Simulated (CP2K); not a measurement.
**MNDOD run of C3H9NSi (SMILES CC1CN[SiH2]1)**

Aim: the vertical electron affinity of C3H9NSi at MNDOD, from 2 runs. 

Program for the calculation: CP2K 2026.2.

4 further runs of the same task are left out: 3 that didn't finish, 1 set aside as unsound or not needed.

### Step 1. The system as given

C3H9NSi has 14 atoms, charge 0, and is taken as a singlet. As SMILES, `CC1CN[SiH2]1`. Geometry: relaxed at GFN2-xTB.

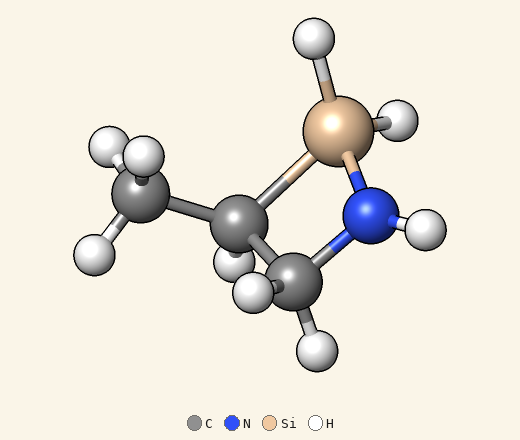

The structure, seen from a chosen angle (carbon grey, nitrogen blue, silicon light orange, hydrogen white).

### Step 2. The energy at MNDOD

Contents of qs.inp:

```
&GLOBAL
    PROJECT qs
    RUN_TYPE ENERGY
    PRINT_LEVEL MEDIUM
&END
&FORCE_EVAL
    METHOD Quickstep
    &DFT
        CHARGE 0
        MULTIPLICITY 1
        &QS
            METHOD MNDOD
            EPS_DEFAULT 1.0E-10
            &SE
                &COULOMB
                    CUTOFF [angstrom] 50
                    RC_RANGE [angstrom] 0
                &END
                &EXCHANGE
                    CUTOFF [angstrom] 50
                    RC_RANGE [angstrom] 0
                &END
            &END
        &END
        &POISSON
            PERIODIC NONE
            POISSON_SOLVER ANALYTIC
        &END
        # SCF settings
        &SCF
            SCF_GUESS ATOMIC
            EPS_SCF 1.0E-07
            MAX_SCF 100
            ADDED_MOS 2
            &DIAGONALIZATION
                ALGORITHM STANDARD
            &END
            &MIXING
                METHOD DIRECT_P_MIXING
                ALPHA 0.4
            &END
        &END
        # extra output
        &PRINT
            &MOMENTS
                PERIODIC F
                REFERENCE COM
                MAX_MOMENT 1
            &END
            &MO ON
                ENERGIES T
                OCCUPATION_NUMBERS T
                NDIGITS 6
                &EACH
                    QS_SCF 0
                &END
                ADD_LAST NUMERIC
            &END
            &HIRSHFELD OFF
            &END
        &END
    &END
    &SUBSYS
        # vacuum box
        &CELL
            ABC [angstrom] 12.2 12.9 12.2
            PERIODIC NONE
        &END
        &COORD
            C     -0.940920     1.387890    -0.430910
            C     -0.584730     0.113520     0.312200
            C      0.818100     0.121820     0.943420
            N      1.351350    -0.997610     0.185270
            Si    -0.038400    -1.405730    -0.727770
            H     -1.019430     2.231870     0.255240
            H     -0.182030     1.621810    -1.174470
            H     -1.895330     1.274940    -0.942130
            H     -1.353770    -0.092250     1.056860
            H      0.815720    -0.066220     2.022520
            H      1.370600     1.048590     0.756030
            H      2.281580    -1.346360     0.342910
            H      0.075700    -1.213130    -2.175390
            H     -0.698450    -2.679130    -0.423770
        &END
        &TOPOLOGY
            &CENTER_COORDINATES
            &END
        &END
    &END
&END
```

The run is started by

```sh
$ OMP_NUM_THREADS=1 cp2k.psmp qs.inp > qs.out
```

Standard output:

```text
CP2K| version string:                                       CP2K version 2026.2
[...]
 GLOBAL| Method name                                                        CP2K
[...]
 GLOBAL| Run type                                                         ENERGY
[...]
                             - Atoms:                                         14
[...]
                             - Spherical basis functions:                     34
[...]
 Number of electrons:                                                         30
[...]
     1 P_Mix/Diag. 0.40E+00    0.0     0.78663402       -20.1816218456 -2.02E+01
[...]
    17 DIIS/Diag.  0.20E-07    0.0     0.00000004       -29.5937724786 -3.20E-13
  *** SCF run converged in    17 steps ***
  Core-core repulsion energy [eV]:                           2344.01468644971101
  Core Hamiltonian energy [eV]:                             -1232.33801384387084
  Two-electron integral energy [eV]:                        -3833.92835057157708
  Electronic energy [eV]:                                   -3149.30218912965938
  Total energy [eV]:                                         -805.28750267994837
  Atomic reference energy [eV]:                               805.20239045659036
  Heat of formation [kcal/mol]:                                -1.96273465333413
[...]
 SE_DIPOLE| Moment [Debye]         -0.43515025      -0.19381357      -0.52464667
 SE_DIPOLE| Derivative [a.u.]       0.00000000       0.00000000       0.00000000
 ENERGY| Total FORCE_EVAL ( QS ) energy [hartree]            -29.593772478643082
[...]
```

Wall time 0.45 s (1 thread of Arm Neoverse N1, shared host); peak memory 0.14 GiB.

### Step 3. The doublet anion

Contents of run.inp:

```
&GLOBAL
    PROJECT_NAME run
    RUN_TYPE ENERGY
    PRINT_LEVEL MEDIUM
&END GLOBAL
&FORCE_EVAL
    METHOD Quickstep
    &DFT
        CHARGE -1
        MULTIPLICITY 2
        UNRESTRICTED_KOHN_SHAM T
        &QS
            METHOD MNDOD
            EPS_DEFAULT 1.0E-10
            &SE
                &COULOMB
                    CUTOFF [angstrom] 50
                    RC_RANGE [angstrom] 0
                &END COULOMB
                &EXCHANGE
                    CUTOFF [angstrom] 50
                    RC_RANGE [angstrom] 0
                &END EXCHANGE
            &END SE
        &END QS
        # no periodic images
        &POISSON
            PERIODIC NONE
            POISSON_SOLVER ANALYTIC
        &END POISSON
        &SCF
            SCF_GUESS ATOMIC
            EPS_SCF 1.0E-07
            MAX_SCF 40
            &OT ON
                MINIMIZER CG
                PRECONDITIONER FULL_SINGLE_INVERSE
            &END OT
            &OUTER_SCF
                EPS_SCF 1.0E-07
                MAX_SCF 10
            &END OUTER_SCF
        &END SCF
        &PRINT
            &MOMENTS
                PERIODIC F
                REFERENCE COM
                MAX_MOMENT 1
            &END MOMENTS
            &MO_CUBES
                NLUMO 3
                NHOMO -1
                WRITE_CUBE F
            &END MO_CUBES
            &HIRSHFELD OFF
            &END HIRSHFELD
        &END PRINT
    &END DFT
    &SUBSYS
        # box in angstrom
        &CELL
            ABC [angstrom] 12.2 12.9 12.2
            PERIODIC NONE
        &END CELL
        &COORD
            C     -0.940920     1.387890    -0.430910
            C     -0.584730     0.113520     0.312200
            C      0.818100     0.121820     0.943420
            N      1.351350    -0.997610     0.185270
            Si    -0.038400    -1.405730    -0.727770
            H     -1.019430     2.231870     0.255240
            H     -0.182030     1.621810    -1.174470
            H     -1.895330     1.274940    -0.942130
            H     -1.353770    -0.092250     1.056860
            H      0.815720    -0.066220     2.022520
            H      1.370600     1.048590     0.756030
            H      2.281580    -1.346360     0.342910
            H      0.075700    -1.213130    -2.175390
            H     -0.698450    -2.679130    -0.423770
        &END COORD
        &TOPOLOGY
            &CENTER_COORDINATES
            &END CENTER_COORDINATES
        &END TOPOLOGY
    &END SUBSYS
&END FORCE_EVAL
```

The run is started by

```sh
$ OMP_NUM_THREADS=1 cp2k.psmp -i run.inp -o run.out
```

Standard output:

```text
CP2K| version string:                                       CP2K version 2026.2
[...]
 GLOBAL| Method name                                                        CP2K
[...]
 GLOBAL| Run type                                                         ENERGY
[...]
                             - Atoms:                                         14
[...]
                             - Spherical basis functions:                     34
[...]
 Number of electrons:                                                         16
[...]
     1 OT CG       0.80E-01    0.0     0.12188674       -22.3014871738 -2.23E+01
[...]
    36 OT CG       0.39E+00    0.0     0.00000009       -29.5423030164 -3.50E-12
  *** SCF run converged in    36 steps ***
  Core-core repulsion energy [eV]:                           2344.01468644971101
  Core Hamiltonian energy [eV]:                             -1246.66572674131407
  Two-electron integral energy [eV]:                        -3802.47181419038179
  Electronic energy [eV]:                                   -3147.90163383650497
  Total energy [eV]:                                         -803.88694738679408
  Atomic reference energy [eV]:                               805.20239045659036
  Heat of formation [kcal/mol]:                                30.33484023460152
[...]
 SE_DIPOLE| Moment [Debye]         -2.66320192      -2.85656502      -2.71332528
 SE_DIPOLE| Derivative [a.u.]       0.00000000       0.00000000       0.00000000
 *** WARNING in qs_scf_post_se.F:140 :: Printing of MO cube files not ***
 *** implemented for Semi-Empirical method.                           ***
 ENERGY| Total FORCE_EVAL ( QS ) energy [hartree]            -29.542303016430601
[...]
```

Run time: 2.8 s. Hardware: 1 thread of Arm Neoverse N1, shared host; peak memory 0.14 GiB.

### Step 4. Summary of results

At MNDOD:

| quantity | value |
| --- | --- |
| singlet C3H9NSi: total energy | -29.59377 Eh |
| singlet C3H9NSi: dipole moment | 0.71 D |
| singlet C3H9NSi: HOMO energy | -10.51 eV |
| singlet C3H9NSi: LUMO energy | 1.80 eV |
| singlet C3H9NSi: HOMO–LUMO gap | 12.31 eV |
| singlet C3H9NSi: heat of formation | -2.0 kcal/mol |
| doublet anion: total energy | -29.54230 Eh |
| doublet anion: heat of formation | 30.3 kcal/mol |
| vertical electron affinity (to the doublet anion) | -1.401 eV |

What this shows: The anion lies 1.40 eV (135 kJ/mol) above the neutral: the electron isn't bound at this level.
